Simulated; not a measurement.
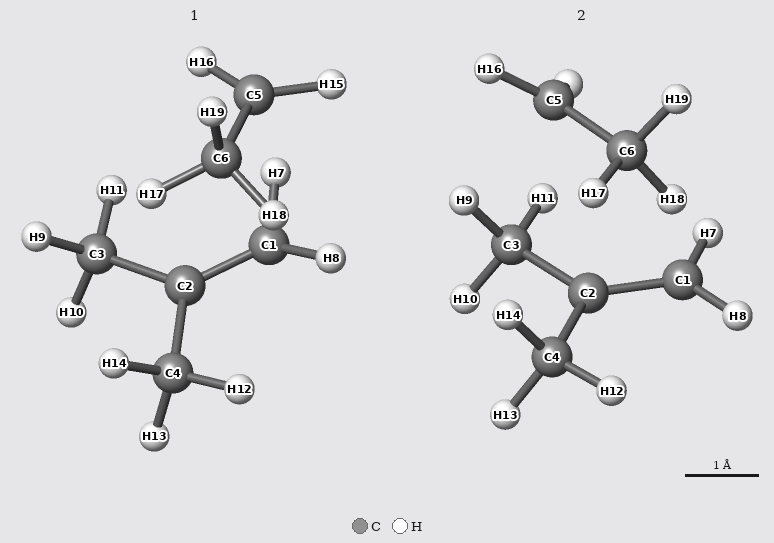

Two geometries of C6H13 (multiplicity 2) (started from a transition state, displaced along its imaginary mode), drawn at one scale. One is the start of a relaxation, the other its converged end. A ball-and-stick model, seen from a free direction.

These are results of UKS PBE0-D4/def2-TZVP, not measurements. Settings: force threshold 0.005 eV/Å; at most 200 steps.

> Which geometry has the lower energy?

Structure 2 is the relaxed one. The energy falls by 0.368 eV in 67 accepted moves (73 points after the start). Largest force component: 2.6 eV/Å at the start, 0.002 eV/Å at the end. The line search rejected the trial steps at points 4, 18, 31, 33, 46, 51 of the run, counted from 0. The atom that moves furthest after the best rigid fit is H15 (2.11 Å). By element the largest moves are H 2.11 Å, C 1.28 Å. Some distances before and after: C1–H7 1.120 → 1.085 Å, C1–C2 1.297 → 1.329 Å, C5–H15 1.099 → 1.082 Å, C5–C6 1.473 → 1.478 Å. Bond angles that change, for instance: H7–C1–H8 111.9° → 117.1°, C5–C6–H19 106.7° → 111.8°, C5–C6–H18 113.9° → 111.4°.

Limits of the set-up: the start holds two separate molecules, 2.6 Å apart at their closest, whose relative position is a soft coordinate.

The PBE0-D4/def2-TZVP run behind this (19 atoms in its input) took 3.4 min (wall time) on one NVIDIA H100 GPU, with 2 threads (processor not recorded). The GPU was shared, so the time is rough. The program was a development build.
